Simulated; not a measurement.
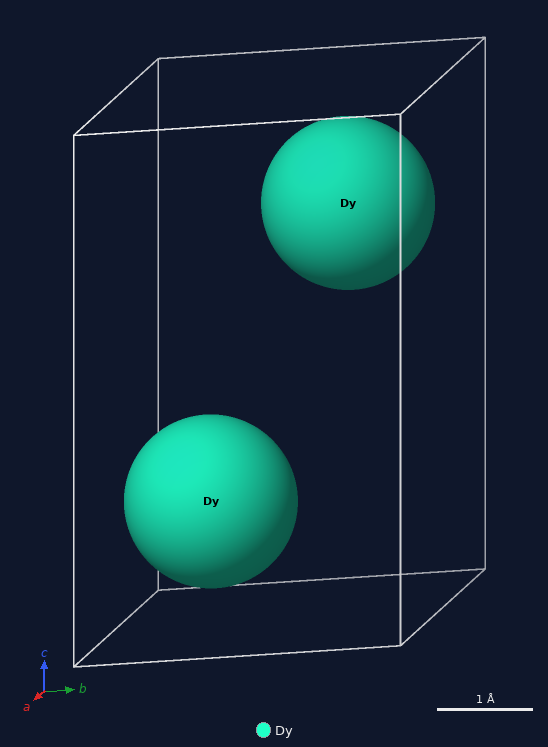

Structure drawing (spheres-only), viewed slightly off an axis. One conventional unit cell is outlined, and atoms on its boundary appear in each equivalent place.

Q: How many atoms does the box hold, once sharing is allowed for?

A: 2 (dysprosium), counting shared atoms by their share.

Q: What lattice type does the structure have?

A: Primitive hexagonal.

Q: Determine the space group.

A: P6_3/mmc (No. 194), with Dy on 2d.

Q: What is the name of this structure type?

A: Hexagonal close-packed (Mg type).

It goes back to the standard structure of this element. It was relaxed at fixed volume with DFT r2SCAN, scalar-relativistic, plane waves, PAW.

Run time: a run of the r2SCAN fixed-volume relaxation behind this (2 atoms in its input) took 4.2 min on 2 threads (processor not recorded). The program was a development build.
